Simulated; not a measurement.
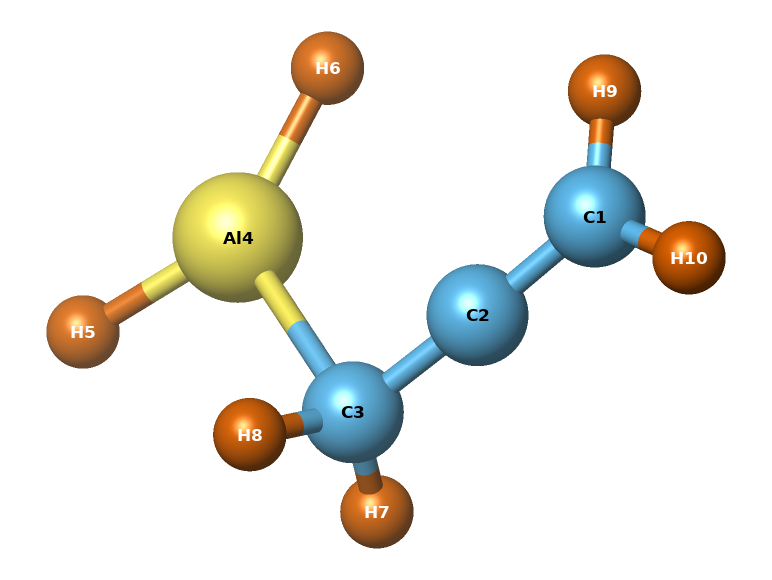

Atoms carry their numbers in the input. Charge +1, singlet. Computed geometry: PBE-D4/def2-SVP optimisation. No frequency run is at hand to confirm it as a minimum.

List the bonds and their lengths.

```csv
bond,length (Å)
C1–C2,1.300
C1–H9,1.106
C1–H10,1.107
C2–C3,1.353
C3–Al4,2.176
C3–H7,1.112
C3–H8,1.112
Al4–H5,1.578
Al4–H6,1.577
```

Time and hardware: the run behind this (10 atoms in its input) needed 39 s on 2 threads of Arm Neoverse V2. The host was shared, and the program was a development build.
